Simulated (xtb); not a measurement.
**GFN2-xTB run of B3N2H7 (SMILES BNB(B)N)**

Wanted: a structure relaxation of B3N2H7. 

Program for the calculation: xtb 6.7.1.

8 further runs of the same task are left out: 8 set aside as unsound or not needed.

### Step 1. The molecule

B3N2H7: 12 atoms, total charge 0, spin state singlet. SMILES: `BNB(B)N`. The shape is that of a GFN2-xTB optimisation. This is one conformer, not always the lowest. The run starts from this shape.

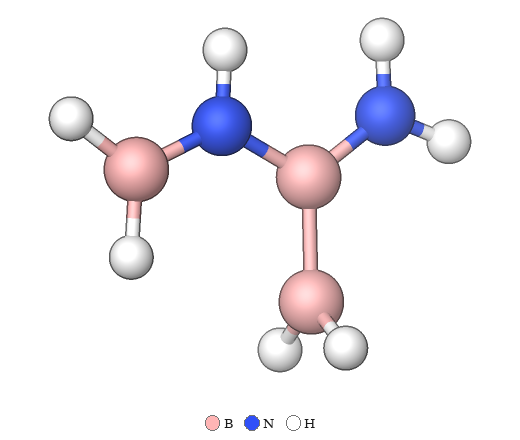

Viewed from a chosen angle; boron pink, nitrogen blue, hydrogen white.

### Step 2. A structure relaxation at GFN2-xTB

mol.xyz

```xyz
12

B     -0.84869000     0.45933000     1.74016000
N     -0.50698000     0.80516000     0.43698000
B      0.20287000    -0.01167000    -0.52839000
B      0.70331000    -1.53701000    -0.09040000
N      0.41588000     0.56831000    -1.78596000
H     -1.42976000     1.22273000     2.41866000
H     -0.54368000    -0.60315000     2.13516000
H     -0.77858000     1.72495000     0.11137000
H      1.76046000    -1.74294000     0.37334000
H      0.03136000    -2.48761000    -0.23505000
H      0.88970000     0.10767000    -2.54196000
H      0.10410000     1.49424000    -2.03392000
```

Command:

```
$ xtb mol.xyz -o vtight --chrg 0 -P 1 > mol.out
```

The log of the run:

```text
* xtb version 6.7.1
[...]
          :  # basis functions                  27          :
[...]
          :  # electrons                        26          :
[...]
          :  Hamiltonian                  GFN2-xTB          :
[...]
          :  net charge                          0          :
          :  unpaired electrons                  0          :
[...]
   *** convergence criteria satisfied after 12 iterations ***
[...]
   *** GEOMETRY OPTIMIZATION CONVERGED AFTER 7 ITERATIONS ***
[...]
   *** convergence criteria satisfied after 3 iterations ***
[...]
         ::                     SUMMARY                     ::
         :::::::::::::::::::::::::::::::::::::::::::::::::::::
         :: total energy             -13.161409809252 Eh    ::
         :: gradient norm              0.000070839705 Eh/a0 ::
         :: HOMO-LUMO gap              3.400126857858 eV    ::
         ::.................................................::
         :: SCC energy               -13.328067725696 Eh    ::
         :: -> isotropic ES            0.068906396290 Eh    ::
         :: -> anisotropic ES          0.011283064852 Eh    ::
         :: -> anisotropic XC          0.000796886340 Eh    ::
         :: -> dispersion             -0.005774254693 Eh    ::
         :: repulsion energy           0.166657916444 Eh    ::
         :: add. restraining           0.000000000000 Eh    ::
         :: total charge              -0.000000000000 e     ::
         :::::::::::::::::::::::::::::::::::::::::::::::::::::
[...]
        13        2.0000           -0.3691624             -10.0454 (HOMO)
        14                         -0.2442100              -6.6453 (LUMO)
[...]
     #   Z          covCN         q      C6AA      α(0)
     1   5 B        2.721     0.237    17.861     7.083
     2   7 N        2.541    -0.288    27.468     7.783
     3   5 B        2.644     0.215    18.424     7.239
     4   5 B        2.835     0.175    18.612     7.205
     5   7 N        2.562    -0.339    28.738     7.962
     6   1 H        0.937    -0.126     6.546     4.000
     7   1 H        0.938    -0.124     6.497     3.985
     8   1 H        0.860     0.143     1.447     1.884
     9   1 H        0.938    -0.093     5.319     3.606
    10   1 H        0.938    -0.093     5.318     3.606
    11   1 H        0.860     0.145     1.436     1.877
    12   1 H        0.860     0.147     1.420     1.867
[...]
     #   Z sym  total        # sym  WBO       # sym  WBO       # sym  WBO
 ---------------------------------------------------------------------------
     1   5 B    3.395 --     2 N    1.395     6 H    0.968     7 H    0.959
     2   7 N    3.498 --     1 B    1.395     3 B    1.090     8 H    0.950
     3   5 B    3.471 --     5 N    1.315     2 N    1.090     4 B    1.005
     4   5 B    3.020 --     3 B    1.005    10 H    0.975     9 H    0.974
     5   7 N    3.321 --     3 B    1.315    11 H    0.967    12 H    0.957
     6   1 H    0.984 --     1 B    0.968
     7   1 H    0.985 --     1 B    0.959
     8   1 H    0.979 --     2 N    0.950
     9   1 H    0.991 --     4 B    0.974
    10   1 H    0.991 --     4 B    0.975
    11   1 H    0.979 --     5 N    0.967
    12   1 H    0.978 --     5 N    0.957
 ---------------------------------------------------------------------------
[...]
molecular dipole:
                 x           y           z       tot (Debye)
 q only:        0.158       0.397      -0.893
   full:        0.104       0.672      -1.065       3.212
molecular quadrupole (traceless):
[...]
          | TOTAL ENERGY              -13.161409809252 Eh   |
          | GRADIENT NORM               0.000070839705 Eh/α |
          | HOMO-LUMO GAP               3.400126857858 eV   |
           -------------------------------------------------
[...]
```

Standard error:

```text
normal termination of xtb
```

It also wrote xtbopt.xyz:

```text
12
 energy: -13.161409809252 gnorm: 0.000070839705 xtb: 6.7.1
B           -0.84460237653146        0.46057069981676        1.74134812668709
N           -0.50963647485041        0.80473354270722        0.43591701497975
B            0.20120879280644       -0.01200774595201       -0.52903803317810
B            0.70105267290015       -1.53727204511253       -0.09085343047579
N            0.41439853097297        0.56784536267294       -1.78641021677320
H           -1.42650247800188        1.22261989506338        2.42065560552190
H           -0.53353973783623       -0.59975106843293        2.13736690883425
H           -0.78588677261806        1.72289640740106        0.10910169393462
H            1.75275824990744       -1.74192771788387        0.38653038179998
H            0.03360973141785       -2.48865540442949       -0.24967020142115
H            0.89263042269481        0.10692197731626       -2.53984173214398
H            0.10449943913837        1.49403609683322       -2.03511611776537
```

Run time: 0.12 s. Hardware: 1 thread of Intel Xeon at 2.70GHz, shared host.

Steps, from the record of the run:

```
step  energy from the first frame kept (eV)
   0                                 0.0000
   1                                -0.0001
   2                                -0.0001
   3                                -0.0001
   4                                -0.0001
   5                                -0.0001
   6                                -0.0001
```

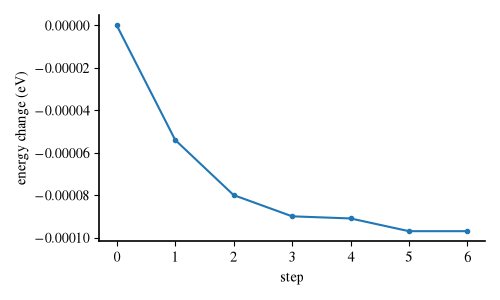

Energy along the run.

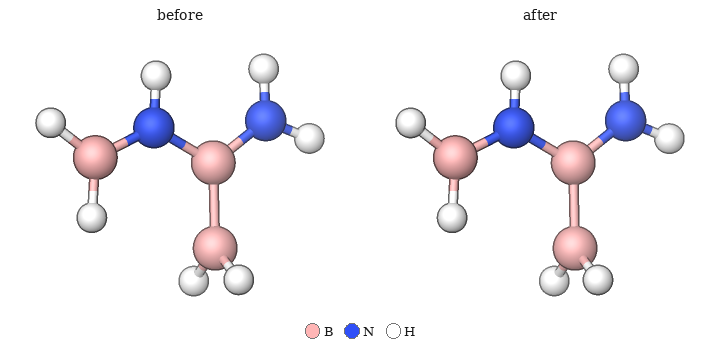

Before and after, at one scale.

After the run. Bond lengths: B1–N2 1.391 Å, N2–B3 1.450 Å, B3–B4 1.664 Å, B3–N5 1.401 Å, B1–H6 1.175 Å, B1–H7 1.174 Å, N2–H8 1.013 Å, B4–H9 1.173 Å, B4–H10 1.173 Å, N5–H11 1.004 Å, N5–H12 1.008 Å. Some angles: B1–N2–B3 127.1°, N2–B3–B4 119.2°, N2–B3–N5 116.0°, B4–B3–N5 124.8°, B1–N2–H8 117.5°, B3–N2–H8 115.4°, N2–B1–H6 120.1°, N2–B1–H7 118.4°, B3–B4–H9 122.4°, B3–B4–H10 122.5°.

### Step 3. Outcome

At GFN2-xTB:

```
                      quantity          value
       total energy at the end   -13.16141 Eh
                 dipole moment         3.21 D
                   HOMO energy      -10.05 eV
                   LUMO energy       -6.65 eV
                 HOMO–LUMO gap        3.40 eV
             dispersion energy  -15.16 kJ/mol
mean polarisability (D4 model)     58.1 bohr³
```

In words: At the final geometry: Bond lengths: B1–N2 1.391 Å, N2–B3 1.450 Å, B3–B4 1.664 Å, B3–N5 1.401 Å, B1–H6 1.175 Å, B1–H7 1.174 Å, N2–H8 1.013 Å, B4–H9 1.173 Å, B4–H10 1.173 Å, N5–H11 1.004 Å, N5–H12 1.008 Å. Some angles: B1–N2–B3 127.1°, N2–B3–B4 119.2°, N2–B3–N5 116.0°, B4–B3–N5 124.8°, B1–N2–H8 117.5°, B3–N2–H8 115.4°, N2–B1–H6 120.1°, N2–B1–H7 118.4°, B3–B4–H9 122.4°, B3–B4–H10 122.5°. The optimisation took 7 steps and changed the energy by -0.000 eV.
